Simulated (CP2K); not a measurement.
**PBE0/6-31G(d) (spherical functions) run of C4H11N (SMILES CC(C)(C)N)**

What is the energy change on altering one bond length of C4H11N at PBE0/6-31G* (spherical functions)? 

The calculation is run with CP2K 2026.2.

### Step 1. Starting point

C4H11N: 16 atoms, total charge 0, spin state singlet. SMILES: `CC(C)(C)N`. Geometry: relaxed at PBE0-D4/def2-TZVP. This is one conformer, not always the lowest.

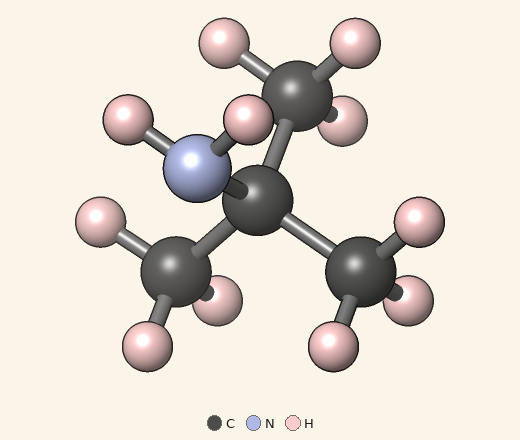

The structure, seen from a chosen angle (carbon dark grey, nitrogen light blue, hydrogen pink).

### Step 2. The energy at PBE0/6-31G(d) (spherical functions)

gas.inp reads:

```
&GLOBAL
    PROJECT_NAME gas
    RUN_TYPE ENERGY
    PRINT_LEVEL MEDIUM
&END GLOBAL

&FORCE_EVAL
    METHOD QS
    &DFT
        BASIS_SET_FILE_NAME ./6_31gs.basis
        POTENTIAL_FILE_NAME POTENTIAL
        CHARGE 0
        MULTIPLICITY 1
        ! Quickstep
        &QS
            METHOD GAPW
            EPS_DEFAULT 1.0E-10
        &END QS
        &MGRID
            CUTOFF 280
            REL_CUTOFF 50
            NGRIDS 4
        &END MGRID
        &POISSON
            PERIODIC NONE
            POISSON_SOLVER MULTIPOLE
        &END POISSON
        ! SCF settings
        &SCF
            SCF_GUESS ATOMIC
            EPS_SCF 1.0E-07
            MAX_SCF 150
            ADDED_MOS 5
            &DIAGONALIZATION
                ALGORITHM STANDARD
            &END DIAGONALIZATION
            &MIXING
                METHOD DIRECT_P_MIXING
                ALPHA 0.4
            &END MIXING
        &END SCF
        &XC
            &XC_FUNCTIONAL
                &HYB_GGA_XC_PBEH
                &END HYB_GGA_XC_PBEH
            &END XC_FUNCTIONAL
            &HF
                FRACTION 0.25
                &SCREENING
                    EPS_SCHWARZ 1.0E-10
                    SCREEN_ON_INITIAL_P F
                &END SCREENING
                &INTERACTION_POTENTIAL
                    POTENTIAL_TYPE COULOMB
                &END INTERACTION_POTENTIAL
                &MEMORY
                    MAX_MEMORY 1050
                &END MEMORY
            &END HF
        &END XC
        ! extra output
        &PRINT
            &MOMENTS
                PERIODIC F
                REFERENCE COM
                MAX_MOMENT 1
            &END MOMENTS
            &MO ON
                ENERGIES T
                OCCUPATION_NUMBERS T
                NDIGITS 6
                &EACH
                    QS_SCF 0
                &END EACH
                ADD_LAST NUMERIC
            &END MO
            &LOWDIN ON
            &END LOWDIN
            &HIRSHFELD OFF
            &END HIRSHFELD
            &MO_MOLDEN ON
                NDIGITS 8
            &END MO_MOLDEN
        &END PRINT
    &END DFT
    &SUBSYS
        &CELL
            ABC [angstrom] 11 10.7 10.9
            PERIODIC NONE
        &END CELL
        &COORD
            C     -0.239600     0.658600    -1.338700
            C     -0.060500     0.097800     0.065900
            C      1.355300     0.368900     0.557100
            C     -0.325800    -1.408700     0.058800
            N     -0.977400     0.822100     0.947900
            H     -0.050800     1.733700    -1.344200
            H     -1.260100     0.490800    -1.696400
            H      0.443500     0.177300    -2.042300
            H      1.492100    -0.009500     1.574800
            H      1.554700     1.442100     0.564700
            H      2.092300    -0.121800    -0.082800
            H     -0.212700    -1.824800     1.064200
            H      0.365500    -1.938200    -0.603300
            H     -1.344000    -1.619200    -0.281400
            H     -0.896300     0.471000     1.896000
            H     -1.936300     0.660000     0.659900
        &END COORD
        &TOPOLOGY
            &CENTER_COORDINATES
            &END CENTER_COORDINATES
        &END TOPOLOGY
        &KIND C
            BASIS_SET 6-31Gs
            POTENTIAL ALL
            LEBEDEV_GRID 194
            RADIAL_GRID 100
        &END KIND
        &KIND N
            BASIS_SET 6-31Gs
            POTENTIAL ALL
            LEBEDEV_GRID 194
            RADIAL_GRID 100
        &END KIND
        &KIND H
            BASIS_SET 6-31Gs
            POTENTIAL ALL
            LEBEDEV_GRID 194
            RADIAL_GRID 100
        &END KIND
    &END SUBSYS
&END FORCE_EVAL
```

The run is started by

```bash
$ OMP_NUM_THREADS=1 cp2k.psmp gas.inp > gas.out
```

The log of the run:

```text
CP2K| version string:                                       CP2K version 2026.2
[...]
 GLOBAL| Method name                                                        CP2K
[...]
 GLOBAL| Run type                                                         ENERGY
[...]
 DFT| Spin restricted Kohn-Sham (RKS) calculation                            RKS
 DFT| Multiplicity                                                             1
[...]
 DFT| Charge                                                                   0
[...]
 FUNCTIONAL| HYB_GGA_XC_PBEH:
[...]
 QS| Method:                                                                GAPW
[...]
 QS| Density cutoff [a.u.]:                                                140.0
[...]
 QS| Relative density cutoff [a.u.]:                                        25.0
[...]
                             - Atoms:                                         16
[...]
                             - Spherical basis functions:                     92
[...]
 Number of electrons:                                                         42
[...]
     1 P_Mix/Diag. 0.40E+00    5.7     0.48123309      -214.5257051413 -2.15E+02
[...]
    14 DIIS/Diag.  0.76E-07    1.7     0.00000007      -213.5312143749 -8.53E-14
  *** SCF run converged in    14 steps ***
[...]
  Overlap energy of the core charge distribution:               0.00000785374204
  Self energy of the core charge distribution:               -179.76577676695274
  Core Hamiltonian energy:                                    -30.83557567308331
  Hartree energy:                                              69.81034109530108
  Exchange-correlation energy:                                -10.94199734030675
  Hartree-Fock Exchange energy:                                -7.82738521181296
[...]
                     Mulliken Population Analysis
 #  Atom  Element  Kind  Atomic population                           Net charge
       1     C        1          6.502912                             -0.502912
       2     C        1          5.877146                              0.122854
       3     C        1          6.502881                             -0.502881
       4     C        1          6.509665                             -0.509665
       5     N        2          7.743116                             -0.743116
       6     H        3          0.814446                              0.185554
       7     H        3          0.840659                              0.159341
       8     H        3          0.833207                              0.166793
       9     H        3          0.840683                              0.159317
      10     H        3          0.814453                              0.185547
      11     H        3          0.833226                              0.166774
      12     H        3          0.839086                              0.160914
[...]
  Dipole moment [Debye]
    X= -0.3501155E+00 Y= -0.1204246E+01 Z=  0.1110855E+00  Total=      1.2590189
 ENERGY| Total FORCE_EVAL ( QS ) energy [hartree]           -213.531214374897473
[...]
```

Wall time 29 s (1 thread of Arm Neoverse V1, shared host); peak memory 0.75 GiB.

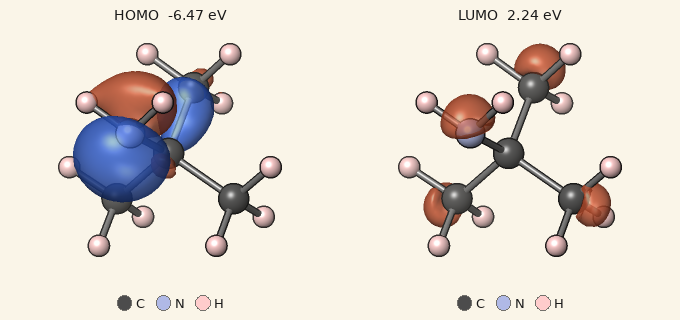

Frontier orbitals of this run, surfaces at ±0.2 Å^-3/2.

### Step 3. The distorted shape

qs.inp reads:

```
&GLOBAL
   PROJECT_NAME qs
   RUN_TYPE ENERGY
   PRINT_LEVEL MEDIUM
&END GLOBAL
&FORCE_EVAL
   METHOD Quickstep
   &DFT
      BASIS_SET_FILE_NAME ./6_31gs.basis
      POTENTIAL_FILE_NAME POTENTIAL
      CHARGE 0
      MULTIPLICITY 1
      &QS
         METHOD GAPW
         EPS_DEFAULT 1.0E-10
      &END QS
      ! real-space grids
      &MGRID
         CUTOFF 280
         REL_CUTOFF 50
         NGRIDS 4
      &END MGRID
      ! no periodic images
      &POISSON
         PERIODIC NONE
         POISSON_SOLVER MULTIPOLE
      &END POISSON
      ! self-consistent field
      &SCF
         SCF_GUESS ATOMIC
         EPS_SCF 1.0E-07
         MAX_SCF 150
         ADDED_MOS 10
         &DIAGONALIZATION
            ALGORITHM STANDARD
         &END DIAGONALIZATION
         &MIXING
            METHOD DIRECT_P_MIXING
            ALPHA 0.4
         &END MIXING
      &END SCF
      ! exchange and correlation
      &XC
         &XC_FUNCTIONAL
            &HYB_GGA_XC_PBEH
            &END HYB_GGA_XC_PBEH
         &END XC_FUNCTIONAL
         ! exact exchange
         &HF
            FRACTION 0.25
            &SCREENING
               EPS_SCHWARZ 1.0E-10
               SCREEN_ON_INITIAL_P F
            &END SCREENING
            &INTERACTION_POTENTIAL
               POTENTIAL_TYPE COULOMB
            &END INTERACTION_POTENTIAL
            &MEMORY
               MAX_MEMORY 1050
            &END MEMORY
         &END HF
      &END XC
      &PRINT
         &MOMENTS
            PERIODIC F
            REFERENCE COM
            MAX_MOMENT 1
         &END MOMENTS
         &MO ON
            ENERGIES T
            OCCUPATION_NUMBERS T
            NDIGITS 6
            &EACH
               QS_SCF 0
            &END EACH
            ADD_LAST NUMERIC
         &END MO
         &LOWDIN ON
         &END LOWDIN
         &HIRSHFELD OFF
         &END HIRSHFELD
      &END PRINT
   &END DFT
   ! atoms, cell and kinds
   &SUBSYS
      ! box in angstrom
      &CELL
         ABC [angstrom] 11.5 10.7 10.9
         PERIODIC NONE
      &END CELL
      &COORD
         UNIT bohr
         C     -1.2554452     1.0908784    -2.8082540
         C     -0.9169953     0.0311200    -0.1539446
         C      2.5611458     0.6971200     1.0527664
         C     -1.4183396    -2.8157524    -0.1673617
         N     -2.6496852     1.3998486     1.5127938
         H     -0.8986649     3.1225230    -2.8186475
         H     -3.1839107     0.7737824    -3.4842090
         H      0.0354267     0.1813532    -4.1378653
         H      2.8196604    -0.0179524     2.9759407
         H      2.9379572     2.7251740     1.0671283
         H      3.9538740    -0.2301686    -0.1564693
         H     -1.2046116    -3.6020674     1.7325689
         H     -0.1119719    -3.8163624    -1.4185494
         H     -3.3424588    -3.2135397    -0.8102465
         H     -2.4964284     0.7363658     3.3044431
         H     -4.4617435     1.0935240     0.9685527
      &END COORD
      &TOPOLOGY
         &CENTER_COORDINATES
         &END CENTER_COORDINATES
      &END TOPOLOGY
      &KIND C
         BASIS_SET 6-31Gs
         POTENTIAL ALL
         LEBEDEV_GRID 194
         RADIAL_GRID 100
      &END KIND
      &KIND N
         BASIS_SET 6-31Gs
         POTENTIAL ALL
         LEBEDEV_GRID 194
         RADIAL_GRID 100
      &END KIND
      &KIND H
         BASIS_SET 6-31Gs
         POTENTIAL ALL
         LEBEDEV_GRID 194
         RADIAL_GRID 100
      &END KIND
   &END SUBSYS
&END FORCE_EVAL
```

The run is started by

```bash
$ OMP_NUM_THREADS=1 cp2k.psmp -i qs.inp -o qs.out
```

The log of the run (excerpt; [...] marks lines left out):

```text
CP2K| version string:                                       CP2K version 2026.2
[...]
 GLOBAL| Method name                                                        CP2K
[...]
 GLOBAL| Run type                                                         ENERGY
[...]
 DFT| Spin restricted Kohn-Sham (RKS) calculation                            RKS
 DFT| Multiplicity                                                             1
[...]
 DFT| Charge                                                                   0
[...]
 FUNCTIONAL| HYB_GGA_XC_PBEH:
[...]
 QS| Method:                                                                GAPW
[...]
 QS| Density cutoff [a.u.]:                                                140.0
[...]
 QS| Relative density cutoff [a.u.]:                                        25.0
[...]
                             - Atoms:                                         16
[...]
                             - Spherical basis functions:                     92
[...]
 Number of electrons:                                                         42
[...]
     1 P_Mix/Diag. 0.40E+00    5.5     0.48096208      -214.1546994183 -2.14E+02
[...]
    14 DIIS/Diag.  0.15E-06    1.7     0.00000008      -213.4784070168 -6.54E-13
  *** SCF run converged in    14 steps ***
[...]
  Overlap energy of the core charge distribution:               0.00000778593125
  Self energy of the core charge distribution:               -179.76577676695274
  Core Hamiltonian energy:                                    -31.20943610798655
  Hartree energy:                                              70.15855187977414
  Exchange-correlation energy:                                -10.84026159283928
  Hartree-Fock Exchange energy:                                -7.78972620121850
[...]
                     Mulliken Population Analysis
 #  Atom  Element  Kind  Atomic population                           Net charge
       1     C        1          6.515345                             -0.515345
       2     C        1          5.825543                              0.174457
       3     C        1          6.567254                             -0.567254
       4     C        1          6.519623                             -0.519623
[...]
  Dipole moment [Debye]
    X= -0.5467737E+00 Y= -0.1259226E+01 Z=  0.7691130E-01  Total=      1.3749641
 ENERGY| Total FORCE_EVAL ( QS ) energy [hartree]           -213.478407016818267
[...]
```

Run time: 29 s. Hardware: 1 thread of Arm Neoverse V1, shared host; peak memory 0.76 GiB.

### Step 4. Outcome

At PBE0/6-31G* (spherical functions):

| quantity | value |
| --- | --- |
| first shape: total energy | -213.53121 Eh |
| first shape: dipole moment | 1.26 D |
| first shape: HOMO energy | -6.47 eV |
| first shape: LUMO energy | 2.24 eV |
| first shape: HOMO–LUMO gap | 8.71 eV |
| distorted shape: total energy | -213.47841 Eh |
| distorted shape: dipole moment | 1.37 D |
| distorted shape: HOMO energy | -6.41 eV |
| distorted shape: LUMO energy | 1.80 eV |
| distorted shape: HOMO–LUMO gap | 8.21 eV |
| energy change with the C2–C3 bond stretched from 1.523 to 1.980 Å | 1.437 eV |

**Reading.** With the C2–C3 bond stretched from 1.523 to 1.980 Å the energy rises by 1.44 eV (33 kcal/mol). The first shape isn't relaxed at this level, so the change isn't measured from a minimum.
